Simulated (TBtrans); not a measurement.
# Benzoquinonedithiol between adatoms on two Pt(111) faces, 3 x 3 cell: one junction, two ways to compute it

The conductance of benzoquinonedithiol between adatoms on two Pt(111) faces, 3 x 3 cell, counted for one cell of the surface net, at zero bias, for electrons of each energy, on one geometry (PBE, SIESTA), by DZP basis; SZP basis. SZ, SZP and DZP are atomic-orbital bases of growing size. The atoms stand where they were built, without relaxation. Spin–orbit coupling is left out. Both spins are treated alike.

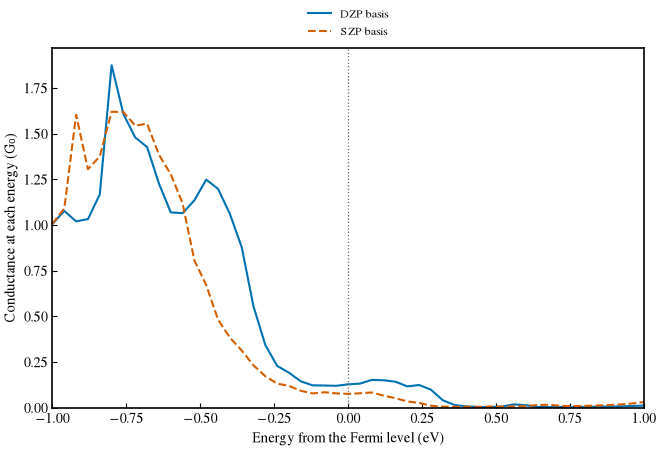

```
      run  conductance at the Fermi level (G₀ = 2e²/h)
DZP basis                                        0.128
SZP basis                                       0.0754
```

At the Fermi level the largest conductance, 0.128 G₀ (DZP basis), is 1.7 times the smallest, 0.0754 G₀ (SZP basis). The largest difference from the first one anywhere in the window is 0.72 G₀. Peaks and dips narrower than the step between energies can be missed or misdrawn.

Wall times in the study that this comes from, which may hold more runs than are used here (TBtrans, transmission, PBE, HPt37C3SO, 86 atoms, k-mesh 4×4×2, transverse mesh 4×4), all on 4 MPI ranks of Arm Neoverse V1, shared host:

| basis | wall time |
| --- | --- |
| DZP | 29 min |
| SZP | 9.5 min |

Each time is that of one step. Some steps read the files of earlier runs, which need not all be listed here.
